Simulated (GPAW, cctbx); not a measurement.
# Structure factors of BaTe by PBE, LDA, RPBE and r²SCAN

BaTe (space group Pm3̄m, No. 221); a = 4.264 Å. The same cell was run with PBE, LDA, RPBE and r²SCAN in GPAW, and the bars show how far three structure factors of the conventional cell lie from those by PBE. The cell and the atoms were relaxed with PBE first. Core electrons are frozen as in free atoms, for r²SCAN as in those by PBE.

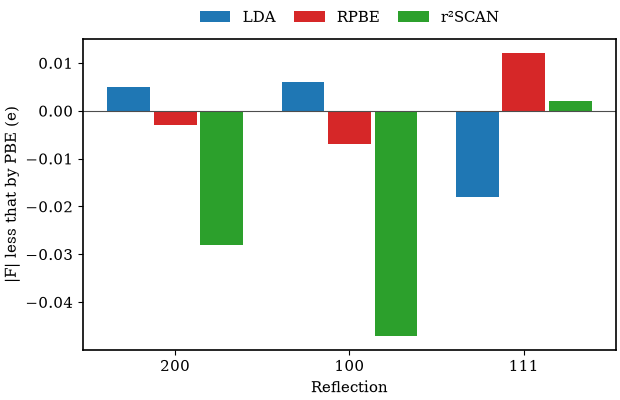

| functional | F(200) (e) | F(100) (e) | F(111) (e) |
| --- | --- | --- | --- |
| PBE | 81.810 | 2.790 | 3.084 |
| LDA | 81.815 | 2.796 | 3.066 |
| RPBE | 81.807 | 2.783 | 3.096 |
| r²SCAN | 81.782 | 2.743 | 3.086 |

The largest difference is −0.047 e, by r²SCAN on 100. For comparison, bonding itself changes |F| of 100 by −0.172 e with PBE, so the functional matters on that scale. BaTe normally takes another structure (Fm3̄m).

Unless a measurement is named, the values are calculated.

Run times and hardware (BaTe), on shared hosts:

| program | run | level | atoms | k-mesh | cutoff | hardware | runs | wall time |
| --- | --- | --- | --- | --- | --- | --- | --- | --- |
| GPAW | SCF and density | PBE | 2 | 6×6×6 | 450 eV | 4 MPI ranks of Arm Neoverse V2 | 1 | 4.4 s |
| cctbx | structure factors | – | – | – | – | 1 thread of Arm Neoverse V2 | 4 | 0.25 to 0.29 s each |
| GPAW | SCF and density | LDA | 2 | 6×6×6 | 450 eV | 4 MPI ranks of Arm Neoverse V2 | 1 | 4.1 s |
| GPAW | SCF and density | RPBE | 2 | 6×6×6 | 450 eV | 4 MPI ranks of Arm Neoverse V2 | 1 | 4.4 s |
| GPAW | SCF and density | r2SCAN | 2 | 6×6×6 | 450 eV | 4 MPI ranks of Arm Neoverse V2 | 1 | 7.5 s |

Each time is that of one step. Some steps read the files of earlier runs, which need not all be listed here.
